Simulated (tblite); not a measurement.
# GeN2H4Cl2 (SMILES [NH2][Ge]([NH2])([Cl])[Cl]): GFN1-xTB

What is the energy difference between two shapes of GeN2H4Cl2 at GFN1-xTB? 

The calculation is run with tblite 0.8.0.

18 further runs of the same task are left out: 18 set aside as unsound or not needed.

### 1 The molecule

The species is GeN2H4Cl2 (9 atoms), meant as a singlet with charge 0. SMILES: `[NH2][Ge]([NH2])([Cl])[Cl]`. Geometry: optimised at GFN1-xTB. This is one conformer, not always the lowest.

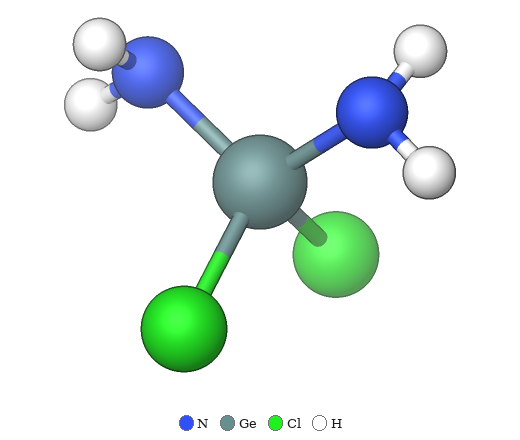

The structure, seen from a chosen angle (nitrogen blue, germanium teal, chlorine green, hydrogen white).

### 2 The harmonic vibrations at GFN1-xTB

Contents of geom.xyz:

```xyz
9
start geometry
N     -0.275180     1.581830    -0.187748
Ge     0.072671    -0.197882    -0.354515
N      0.098755    -0.990215     1.284934
Cl    -1.410487    -1.215243    -1.533801
Cl     1.949598    -0.389571    -1.386727
H     -1.209053     1.742498     0.156275
H     -0.174345     2.076086    -1.060645
H      0.164176    -1.994473     1.224959
H      0.872464    -0.659329     1.840069
```

Contents of xtb_job.py:

```python
"""GFN1-xTB harmonic vibrations"""
import json
import numpy as np
from tblite.interface import Calculator
from tblite.interface import symbols_to_numbers
from ase.data import atomic_masses

symbols = list(map(str, np.loadtxt("geom.xyz", skiprows=2, usecols=0, dtype=str, ndmin=1)))
numbers = np.array(symbols_to_numbers(symbols))
positions = np.loadtxt("geom.xyz", skiprows=2, usecols=(1, 2, 3), ndmin=2) / 0.529177210903

tb = Calculator("GFN1-xTB", numbers, positions, charge=0, uhf=0)
tb.set("verbosity", 0)
tb.set("accuracy", 0.01)
wfn = tb.singlepoint()
h = 0.005  # bohr
n = positions.size
H, D = np.zeros((n, n)), np.zeros((n, 3))
for a in range(n):
    g, d = [], []
    for sign in (1, -1):
        x = positions.ravel().copy()
        x[a] += sign * h
        tb.update(x.reshape(-1, 3))
        y = tb.singlepoint()
        g.append(y.get('gradient').ravel())
        d.append(y.get('dipole'))
    H[a], D[a] = (g[0] - g[1]) / (2 * h), (d[0] - d[1]) / (2 * h)
mass = np.repeat(atomic_masses[numbers], 3)
H = (H + H.T) / 2 / np.sqrt(np.outer(mass, mass))
# project out translations and rotations
com = positions - atomic_masses[numbers] @ positions / atomic_masses[numbers].sum()
T = [np.tile(v, len(numbers)) for v in np.eye(3)] + [np.cross(com, v).ravel() for v in np.eye(3)]
U, sv, _ = np.linalg.svd((np.array(T) * np.sqrt(mass)).T)
Q = U[:, (sv > 1e-3 * sv.max()).sum():]
w, V = np.linalg.eigh(Q.T @ H @ Q)
freq = np.sign(w) * np.sqrt(np.abs(w)) * 5140.487
inten = (((Q @ V).T / np.sqrt(mass)) @ D) ** 2
inten = inten.sum(axis=1) * 974.88
print(f"E = {wfn.get('energy'):.8f} Eh, max gradient {np.abs(wfn.get('gradient')).max():.2e} Eh/bohr")
print("mode   frequency/cm^-1   IR/(km/mol)")
for i, (v, s) in enumerate(zip(freq, inten), 1):
    print(f"{i:4d} {v:14.2f} {s:14.3f}")
zpe = freq[freq > 0].sum() / 2 / 219474.63
print(f"imaginary modes: {(freq < -10).sum()}, zero-point energy {zpe:.6f} Eh = {zpe * 27.211386:.4f} eV")
out = {k: np.asarray(wfn.get(k)).tolist() for k in ("energy", "gradient", "charges", "dipole", "orbital-energies", "orbital-occupations")}
out.update(symbols=symbols, positions=(positions * 0.529177210903).tolist(), frequencies=freq.tolist(), intensities=inten.tolist(), zpe=zpe)
json.dump(out, open("results.json", "w"))
```

The run is started by

```sh
$ python xtb_job.py
```

Standard output:

```text
E = -18.85503329 Eh, max gradient 2.25e-05 Eh/bohr
mode   frequency/cm^-1   IR/(km/mol)
   1          99.34         44.110
   2         116.99         79.517
   3         138.63          1.403
   4         160.94         32.622
   5         163.42          1.939
   6         175.31         16.900
   7         188.31         23.681
   8         365.57         48.918
   9         367.96        174.138
  10         582.51        231.386
  11         615.57        204.524
  12         660.26        195.277
  13         669.70        223.781
  14         813.99        114.718
  15         841.72         94.248
  16        1493.07          3.053
  17        1494.18        154.285
  18        3456.44          5.854
  19        3458.64          0.981
  20        3518.28          2.681
  21        3519.02          1.392
imaginary modes: 0, zero-point energy 0.052170 Eh = 1.4196 eV
```

It took 1.5 s on 1 thread of Intel Xeon at 2.50GHz (Skylake/Cascade Lake), shared host.

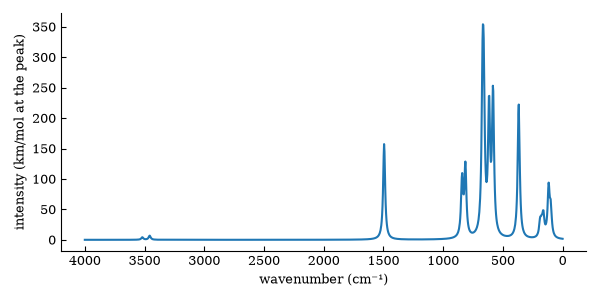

Harmonic infrared spectrum, unscaled, lines broadened by 10 cm⁻¹.

### 3 The distorted shape: energy and forces at GFN1-xTB

Contents of geom.xyz:

```xyz
9

N     -0.813324     1.574650     0.146012
Ge    -0.472924    -0.186550    -0.049988
N     -0.459024    -0.945650     1.586912
Cl    -1.909924    -1.320250    -1.178488
Cl     1.914400    -0.306800    -1.499100
H     -1.716524     1.783850     0.548512
H     -0.662924     2.129850    -0.684088
H     -0.461224    -1.955550     1.585212
H      0.262676    -0.597850     2.203112
```

Contents of run.py:

```python
# GFN1-xTB energy and gradient
import json
import numpy as np
from tblite.interface import Calculator
from tblite.interface import symbols_to_numbers

symbols = list(map(str, np.loadtxt("geom.xyz", skiprows=2, usecols=0, dtype=str, ndmin=1)))
numbers = np.array(symbols_to_numbers(symbols))
positions = np.loadtxt("geom.xyz", skiprows=2, usecols=(1, 2, 3), ndmin=2) / 0.529177210903

calculator = Calculator("GFN1-xTB", numbers, positions, charge=0, uhf=0)
calculator.set("accuracy", 0.1)
calculator.add("spin-polarization", 1.0)
sp = calculator.singlepoint()

print(f"total energy: {sp.get('energy') * 27.211386:.8f} eV")
eps = np.atleast_2d(sp.get("orbital-energies")) * 27.211386
occ = np.atleast_2d(sp.get("orbital-occupations"))
filled = occ.sum(axis=0) if eps.shape[0] == 1 else occ[0]
homo = np.nonzero(filled > 0.5)[0].max()
print("  MO   occupation   energy/eV")
for i in range(max(0, homo - 4), min(eps.shape[1], homo + 5)):
    print(f"{i + 1:4d} {filled[i]:10.4f} {eps[0, i]:12.4f}")
mu = sp.get("dipole") * 2.541746
print(f"Dipole moment: {np.linalg.norm(mu):.4f} D, components " + " ".join(f"{c:.4f}" for c in mu))
q = sp.get("charges")
g = sp.get("gradient")
print("atom     charge      dE/dx        dE/dy        dE/dz   (Eh/bohr)")
for i, s in enumerate(symbols):
    print(f"{s:<2}{i + 1:<3} {q[i]:9.4f} {g[i, 0]:12.7f} {g[i, 1]:12.7f} {g[i, 2]:12.7f}")
print(f"gradient norm {np.linalg.norm(g):.6f} Eh/bohr")
out = {k: np.asarray(sp.get(k)).tolist() for k in ("energy", "gradient", "charges", "dipole", "orbital-energies", "orbital-occupations")}
out.update(symbols=symbols, positions=(positions * 0.529177210903).tolist())
json.dump(out, open("results.json", "w"))
```

The run is started by

```sh
$ python run.py
```

Standard output:

```text
------------------------------------------------------------
  cycle        total energy    energy error   density error
------------------------------------------------------------
      1     -18.12985495320  -1.8222639E+01   4.4347899E-01
      2     -17.71325859028   4.1659636E-01   4.1139010E-01
      3     -17.92980577755  -2.1654719E-01   2.8092903E-01
      4     -18.78864839262  -8.5884262E-01   5.7287518E-02
      5     -18.79924713397  -1.0598741E-02   4.0196759E-02
      6     -18.81056571639  -1.1318582E-02   1.4710780E-02
      7     -18.81111402259  -5.4830620E-04   3.4391661E-03
      8     -18.81123127606  -1.1725347E-04   3.4735969E-04
      9     -18.81123164007  -3.6400420E-07   1.8316383E-04
     10     -18.81123167648  -3.6417259E-08   6.3799626E-05
     11     -18.81123168047  -3.9874237E-09   8.9601781E-06
     12     -18.81123168068  -2.0853719E-10   4.1552153E-06
     13     -18.81123168068  -4.8991922E-12   1.3774252E-06
------------------------------------------------------------

 total:                                   0.042 sec
total energy: -511.87968640 eV
  MO   occupation   energy/eV
  12     1.0000     -12.6905
  13     1.0000     -12.0917
  14     1.0000     -11.9686
  15     1.0000     -11.8723
  16     1.0000     -11.7826
  17     0.0000      -8.6015
  18     0.0000      -4.6876
  19     0.0000      -4.1218
  20     0.0000      -3.8971
Dipole moment: 5.9991 D, components -4.1514 0.8623 4.2440
atom     charge      dE/dx        dE/dy        dE/dz   (Eh/bohr)
N 1     -0.4834   -0.0049823   -0.0072422    0.0026619
Ge2      0.5633   -0.0221074    0.0091440    0.0174131
N 3     -0.4579   -0.0043309   -0.0008507    0.0026960
Cl4     -0.0839   -0.0075171   -0.0052727   -0.0014793
Cl5     -0.3894    0.0399269   -0.0017561   -0.0244734
H 6      0.2116   -0.0019383    0.0046443    0.0036937
H 7      0.2122    0.0016060    0.0015828   -0.0024203
H 8      0.2104   -0.0024801   -0.0030308   -0.0004579
H 9      0.2170    0.0018232    0.0027814    0.0023663
gradient norm 0.057892 Eh/bohr
```

Wall time 0.43 s (1 thread of Intel Xeon at 2.50GHz (Skylake/Cascade Lake), shared host).

### 4 Results

At GFN1-xTB:

| quantity | value |
| --- | --- |
| first shape: total energy | -18.85503 Eh |
| first shape: dipole moment | 1.57 D |
| first shape: HOMO energy | -11.27 eV |
| first shape: LUMO energy | -5.65 eV |
| first shape: HOMO–LUMO gap | 5.62 eV |
| first shape: largest force on an atom | 0.001 eV/Å |
| first shape: lowest harmonic wavenumber | 99 cm⁻¹ |
| first shape: highest harmonic wavenumber | 3519 cm⁻¹ |
| first shape: zero-point energy | 137.0 kJ/mol |
| distorted shape: total energy | -18.81123 Eh |
| distorted shape: dipole moment | 6.00 D |
| distorted shape: HOMO energy | -11.78 eV |
| distorted shape: LUMO energy | -8.60 eV |
| distorted shape: HOMO–LUMO gap | 3.18 eV |
| distorted shape: largest force on an atom | 2.410 eV/Å |
| energy change with the atoms displaced | 1.192 eV |

With the atoms displaced the energy rises by 1.19 eV (27 kcal/mol). All 21 modes (first shape) are real, so the shape is a minimum at this level. Mulliken charges (first shape) run from -0.51 on N3 to +0.53 on Ge2. Mulliken charges (distorted shape) run from -0.48 on N1 to +0.56 on Ge2.
